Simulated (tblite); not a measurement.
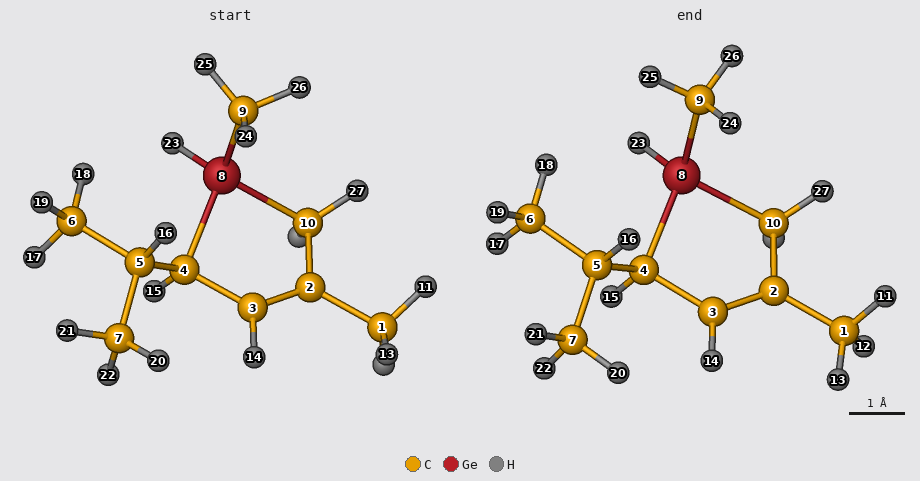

The structure of C$_{9}$H$_{18}$Ge before (left) and after (right) a relaxation, at one scale.

The picture is a ball-and-stick view, seen at a tilt.

All numbers below come from GFN2-xTB geometry optimisation, gas phase in tblite 0.8.0. 

Question: Describe what moved and what it gained.

Answer: An H atom moves most after the best rigid fit: 0.89 Å. Largest moves by element: H 0.89 Å, C 0.30 Å, Ge 0.12 Å. Some distances before and after: C–Ge 1.926 → 1.984 Å, C–H 1.138 → 1.081 Å, C–C 1.449 → 1.502 Å, C–Ge 1.961 → 2.011 Å. Among the angles between lasting bonds that change: C–C–H 103.1° → 110.3°, C–C–H 115.7° → 108.5°, C–C–H 114.0° → 107.6°. Among other motions, torsion angles change about C–Ge by about 35°, C–C by about 30°. After 112 geometry steps the energy has fallen by 0.873 eV. Cost: 3.2 s on 1 thread of AMD EPYC, with other jobs on the host.
